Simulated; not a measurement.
## Geometry relaxation, with input and output: SiH$_{2}$O$_{2}$F$_{2}$

SiH$_{2}$O$_{2}$F$_{2}$, SMILES O[Si](O)(F)F, computed with PBE0/def2-SVP, RKS.

The geometry comes from this level: PBE0-D4/def2-TZVP. Figures and captions count atoms from 1; the log counts them from 0 in places.

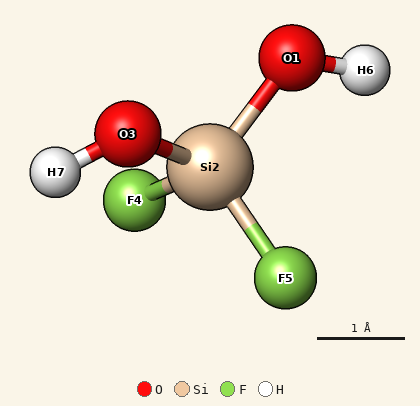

The starting structure (ball-and-stick view, seen at a tilt; atoms are numbered from 1 in the order of the input).

Summary

| quantity | value |
| --- | --- |
| outcome | converged |
| total energy | −640.215747 hartree |
| basis functions | 84 |
| largest force | 0.006 eV/Å |
| SCF solution under orbital rotations | stable |
| dipole moment | 0.24 D |
| hardware | 1 thread of Intel Xeon @ 2.50GHz (Skylake/Cascade Lake), 256 GiB of memory available, shared host |
| wall time | 34 s |
| peak memory | 0.18 GiB |

Input file
```yaml
crystal:
  periodic: [false, false, false]
  atoms:
    - {symbol: O, position_ang: [-1.123000, 0.443800, 0.890500]}
    - {symbol: Si, position_ang: [-0.011100, -0.018100, -0.177300]}
    - {symbol: O, position_ang: [1.321200, -0.386600, 0.646700]}
    - {symbol: F, position_ang: [-0.483500, -1.262700, -1.033600]}
    - {symbol: F, position_ang: [0.238000, 1.131800, -1.236100]}
    - {symbol: H, position_ang: [-1.829300, 1.022300, 0.602200]}
    - {symbol: H, position_ang: [1.948900, -0.998500, 0.262000]}
basis:
  gaussian:
    orbitals: def2-SVP
hamiltonian:
  xc: pbe0
relax: {}
```

Launch command:
```bash
dft run job.yaml --threads 1 --pin off --max-ram 3480MiB --events-out events.jsonl --progress --plain --runs-dir runs
```

Output
```
The last accepted step is kept in runs//last_step.txt (removed where the run ends without a failure and the disk answers)
Functional definition: PBE0
  name "PBE0"
  parameter a = 0.25
  parameter kappa = 0.804
  parameter beta = 0.06672455060314922
  exchange = (1 - a)*pbe_x(kappa = kappa, mu = beta*pi^2/3) + a*exact_x
  correlation = pbe_c(beta = beta)
827 factors; integrals over basis functions are off by at most 3.6e-4 eV
mean field evaluation 1: about -17413.3210 eV, gradient 7.0e1 eV
mean field evaluation 2: about -17406.7238 eV, gradient 9.3e1 eV
mean field evaluation 4: about -17421.1095 eV, gradient 2.6e0 eV
mean field evaluation 8: about -17421.1213 eV, gradient 4.6e-2 eV
mean field -17421.12134388 eV, -640.2144009273 hartree, gradient 6.7e-5 eV, S^2 0.000000; 0 other end points of the search recorded, 0 dependent functions left out
the calculation of the forces begins
reference -17421.12136386 eV, -640.2144016617 hartree; 25, 25 occupied and 59, 59 virtual orbitals, 827 factors
relax step   1: F+E_penalty+E_count = -17421.12134388 eV  Δ(F+E_penalty+E_count) = +0.000e0 eV  max|allowed force component| = 8.101e-1 eV/Å  Δτ_max = 0.0000 Å  (21 SCF iters, accepted)
these checks for a lower state are left out or cut short: starts, cluster_reference, orbital_swaps, neighbouring_geometries, increment
827 factors; integrals over basis functions are off by at most 3.6e-4 eV
mean field evaluation 16: about -17421.1470 eV, gradient 6.8e-2 eV
mean field -17421.14696934 eV, -640.2153426458 hartree, gradient 6.4e-6 eV, S^2 0.000000; 0 other end points of the search recorded, 0 dependent functions left out
the calculation of the forces begins
reference -17421.14698931 eV, -640.2153433796 hartree; 25, 25 occupied and 59, 59 virtual orbitals, 827 factors
relax step   2: F+E_penalty+E_count = -17421.14696934 eV  Δ(F+E_penalty+E_count) = -2.563e-2 eV  max|allowed force component| = 4.369e-1 eV/Å  Δτ_max = 0.0103 Å  (27 SCF iters, accepted)
these checks for a lower state are left out or cut short: starts, cluster_reference, orbital_swaps, neighbouring_geometries, increment
827 factors; integrals over basis functions are off by at most 3.7e-4 eV
mean field -17421.15729431 eV, -640.2157220814 hartree, gradient 6.8e-6 eV, S^2 0.000000; 0 other end points of the search recorded, 0 dependent functions left out
the calculation of the forces begins
reference -17421.15731425 eV, -640.2157228141 hartree; 25, 25 occupied and 59, 59 virtual orbitals, 827 factors
relax step   3: F+E_penalty+E_count = -17421.15729431 eV  Δ(F+E_penalty+E_count) = -1.032e-2 eV  max|allowed force component| = 3.383e-2 eV/Å  Δτ_max = 0.0115 Å  (28 SCF iters, accepted)
these checks for a lower state are left out or cut short: starts, cluster_reference, orbital_swaps, neighbouring_geometries, increment
827 factors; integrals over basis functions are off by at most 3.7e-4 eV
mean field evaluation 32: about -17421.1575 eV, gradient 9.6e-6 eV
mean field -17421.15749535 eV, -640.2157294695 hartree, gradient 9.6e-6 eV, S^2 0.000000; 0 other end points of the search recorded, 0 dependent functions left out
the calculation of the forces begins
reference -17421.15751528 eV, -640.2157302017 hartree; 25, 25 occupied and 59, 59 virtual orbitals, 827 factors
relax step   4: F+E_penalty+E_count = -17421.15749535 eV  Δ(F+E_penalty+E_count) = -2.010e-4 eV  max|allowed force component| = 2.692e-2 eV/Å  Δτ_max = 0.0021 Å  (21 SCF iters, accepted)
these checks for a lower state are left out or cut short: starts, cluster_reference, orbital_swaps, neighbouring_geometries, increment
827 factors; integrals over basis functions are off by at most 3.7e-4 eV
mean field -17421.15783076 eV, -640.2157417955 hartree, gradient 6.9e-6 eV, S^2 0.000000; 0 other end points of the search recorded, 0 dependent functions left out
the calculation of the forces begins
reference -17421.15785064 eV, -640.2157425263 hartree; 25, 25 occupied and 59, 59 virtual orbitals, 827 factors
relax step   5: F+E_penalty+E_count = -17421.15783076 eV  Δ(F+E_penalty+E_count) = -3.354e-4 eV  max|allowed force component| = 4.909e-2 eV/Å  Δτ_max = 0.0072 Å  (27 SCF iters, accepted)
these checks for a lower state are left out or cut short: starts, cluster_reference, orbital_swaps, neighbouring_geometries, increment
827 factors; integrals over basis functions are off by at most 3.7e-4 eV
mean field -17421.15792883 eV, -640.2157453994 hartree, gradient 2.4e-5 eV, S^2 0.000000; 0 other end points of the search recorded, 0 dependent functions left out
the calculation of the forces begins
reference -17421.15794869 eV, -640.2157461293 hartree; 25, 25 occupied and 59, 59 virtual orbitals, 827 factors
relax step   6: F+E_penalty+E_count = -17421.15792883 eV  Δ(F+E_penalty+E_count) = -9.807e-5 eV  max|allowed force component| = 2.148e-2 eV/Å  Δτ_max = 0.0041 Å  (21 SCF iters, accepted)
these checks for a lower state are left out or cut short: starts, cluster_reference, orbital_swaps, neighbouring_geometries, increment
827 factors; integrals over basis functions are off by at most 3.7e-4 eV
mean field -17421.15795296 eV, -640.2157462865 hartree, gradient 7.4e-5 eV, S^2 0.000000; 0 other end points of the search recorded, 0 dependent functions left out
the calculation of the forces begins
reference -17421.15797282 eV, -640.2157470160 hartree; 25, 25 occupied and 59, 59 virtual orbitals, 827 factors
relax step   7: F+E_penalty+E_count = -17421.15795296 eV  Δ(F+E_penalty+E_count) = -2.414e-5 eV  max|allowed force component| = 4.951e-3 eV/Å  Δτ_max = 0.0015 Å  (18 SCF iters, accepted)
827 factors; integrals over basis functions are off by at most 3.7e-4 eV
mean field evaluation 64: about -17421.1580 eV, gradient 7.8e-5 eV
```

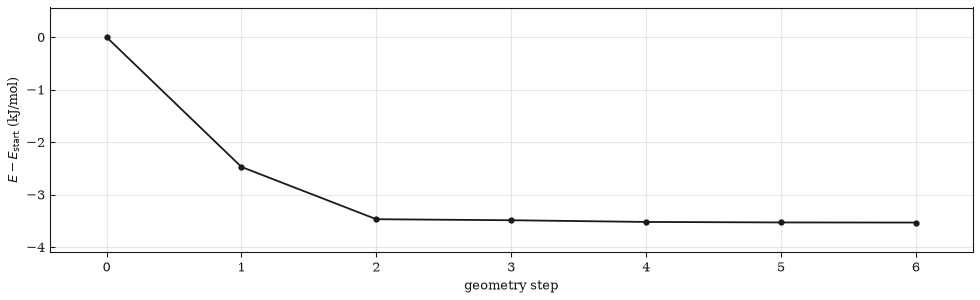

Progress of the relaxation, step by step (the first geometry is step 0 here and step 1 in the log).

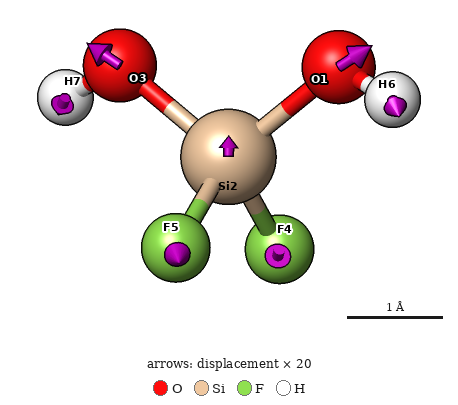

The starting structure with the displacements as pink arrows, magnified 20 times (ball-and-stick view, seen at a tilt). The two geometries are laid on each other by the best rigid fit. Over 6 geometry steps the energy falls by 3.53 kJ/mol. The largest force component goes from 0.81 to 0.005 eV/Å. The largest moves after the best rigid fit, 0.022 Å, are those of O1 and O3. By element the largest moves are O 0.022 Å, F 0.022 Å, H 0.016 Å, Si 0.011 Å. Among the contacts that change: Si2–F4 1.583 → 1.608 Å, O1–Si2 1.609 → 1.625 Å. (Atoms are counted from 1 in the order of the input.)

```
mean field -17421.15795296 eV, -640.2157462865 hartree, gradient 7.4e-5 eV, S^2 0.000000; 1 other end points of the search recorded, 0 dependent functions left out
the calculation of the forces begins
reference -17421.15797282 eV, -640.2157470160 hartree; 25, 25 occupied and 59, 59 virtual orbitals, 827 factors
Total energy: -17421.15797282 eV, -640.2157470160 hartree
Atom 0 at    -1.140218     0.448004     0.904201 Å, force    -0.002426    -0.003109    -0.004225 eV/Å
Atom 1 at    -0.009822    -0.017583    -0.165913 Å, force     0.000061     0.000032     0.000477 eV/Å
Atom 2 at     1.341087    -0.389610     0.656492 Å, force     0.001338     0.002639    -0.004951 eV/Å
Atom 3 at    -0.479424    -1.282489    -1.041317 Å, force     0.000780     0.000037     0.001178 eV/Å
Atom 4 at     0.232106     1.150724    -1.244511 Å, force    -0.000493     0.000085     0.001316 eV/Å
Atom 5 at    -1.835899     1.033506     0.592943 Å, force     0.001938     0.002024     0.002827 eV/Å
Atom 6 at     1.953370    -1.010553     0.252505 Å, force    -0.001199    -0.001709     0.003378 eV/Å
Dipole moment:    -0.005692    -0.002434    -0.048647 e Å
```

Trajectory as extended XYZ (Å, eV, eV/Å), 7 frames, from step=1 to step=7
```
7
Properties=species:S:1:pos:R:3:forces:R:3 step=1 energy=-17421.12134
O    -1.1230    0.4438    0.8905   -0.3561   0.1095   0.4352
Si   -0.0111   -0.0181   -0.1773    0.0663   0.0277   0.5788
O     1.3212   -0.3866    0.6467    0.4443  -0.0663   0.3529
F    -0.4835   -1.2627   -1.0336   -0.2988  -0.8101  -0.5717
F     0.2380    1.1318   -1.2361    0.1509   0.7477  -0.7012
H    -1.8293    1.0223    0.6022   -0.1186   0.0948  -0.0373
H     1.9489   -0.9985    0.2620    0.1119  -0.1033  -0.0566
7
Properties=species:S:1:pos:R:3:forces:R:3 step=2 energy=-17421.14697
O    -1.1297    0.4469    0.8949   -0.1994   0.0679   0.2171
Si   -0.0110   -0.0180   -0.1758    0.0410   0.0170   0.3582
O     1.3287   -0.3893    0.6497    0.2444  -0.0476   0.1719
F    -0.4861   -1.2708   -1.0394   -0.1588  -0.4369  -0.3123
F     0.2391    1.1392   -1.2431    0.0782   0.4030  -0.3815
H    -1.8372    1.0268    0.6049   -0.0234   0.0258  -0.0253
H     1.9573   -1.0028    0.2633    0.0179  -0.0292  -0.0280
7
Properties=species:S:1:pos:R:3:forces:R:3 step=3 energy=-17421.15729
O    -1.1365    0.4498    0.9001   -0.0115  -0.0052   0.0338
Si   -0.0106   -0.0179   -0.1723    0.0029   0.0011   0.0263
O     1.3366   -0.3917    0.6535    0.0191   0.0084   0.0298
F    -0.4880   -1.2805   -1.0453   -0.0015  -0.0183  -0.0190
F     0.2396    1.1483   -1.2501   -0.0031   0.0164  -0.0205
H    -1.8426    1.0306    0.6055    0.0131   0.0018  -0.0272
H     1.9628   -1.0066    0.2629   -0.0191  -0.0042  -0.0232
7
Properties=species:S:1:pos:R:3:forces:R:3 step=4 energy=-17421.15749
O    -1.1372    0.4498    0.9010   -0.0049  -0.0074   0.0269
Si   -0.0104   -0.0178   -0.1708   -0.0013  -0.0006  -0.0111
O     1.3375   -0.3917    0.6542    0.0110   0.0100   0.0244
F    -0.4871   -1.2810   -1.0450    0.0073   0.0057   0.0006
F     0.2387    1.1489   -1.2497   -0.0069  -0.0056   0.0028
H    -1.8419    1.0309    0.6035    0.0105   0.0028  -0.0235
H     1.9617   -1.0071    0.2611   -0.0157  -0.0049  -0.0202
7
Properties=species:S:1:pos:R:3:forces:R:3 step=5 energy=-17421.15783
O    -1.1390    0.4494    0.9033   -0.0006  -0.0057   0.0103
Si   -0.0100   -0.0176   -0.1670   -0.0056  -0.0023  -0.0491
O     1.3398   -0.3911    0.6560    0.0029   0.0066   0.0093
F    -0.4834   -1.2817   -1.0432    0.0121   0.0229   0.0201
F     0.2356    1.1497   -1.2471   -0.0070  -0.0208   0.0245
H    -1.8392    1.0319    0.5970    0.0060   0.0023  -0.0085
H     1.9575   -1.0086    0.2555   -0.0077  -0.0030  -0.0067
7
Properties=species:S:1:pos:R:3:forces:R:3 step=6 energy=-17421.15793
O    -1.1398    0.4487    0.9042   -0.0018  -0.0038  -0.0010
Si   -0.0098   -0.0176   -0.1659   -0.0025  -0.0010  -0.0215
O     1.3407   -0.3903    0.6567    0.0014   0.0036  -0.0017
F    -0.4808   -1.2822   -1.0418    0.0057   0.0107   0.0102
F     0.2334    1.1504   -1.2452   -0.0031  -0.0097   0.0123
H    -1.8370    1.0326    0.5936    0.0023   0.0025   0.0005
H     1.9546   -1.0097    0.2528   -0.0021  -0.0024   0.0012
7
Properties=species:S:1:pos:R:3:forces:R:3 step=7 energy=-17421.15795
O    -1.1402    0.4480    0.9042   -0.0024  -0.0031  -0.0042
Si   -0.0098   -0.0176   -0.1659    0.0001   0.0000   0.0005
O     1.3411   -0.3896    0.6565    0.0013   0.0026  -0.0050
F    -0.4794   -1.2825   -1.0413    0.0008   0.0000   0.0012
F     0.2321    1.1507   -1.2445   -0.0005   0.0001   0.0013
H    -1.8359    1.0335    0.5929    0.0019   0.0020   0.0028
H     1.9534   -1.0106    0.2525   -0.0012  -0.0017   0.0034
```

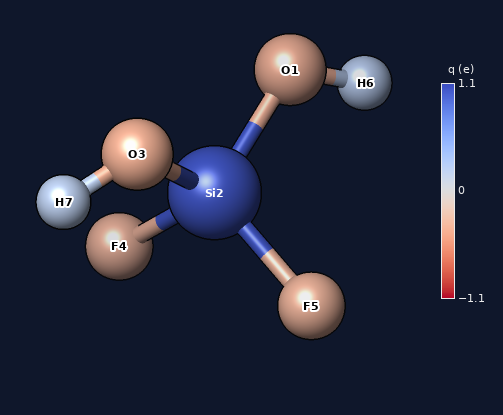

Mulliken charges, as the colour of each atom (ball-and-stick view, seen at a tilt; atoms are numbered from 1 in the order of the input). By element: O −0.38, Si +1.04, F −0.35 and H +0.21 e.
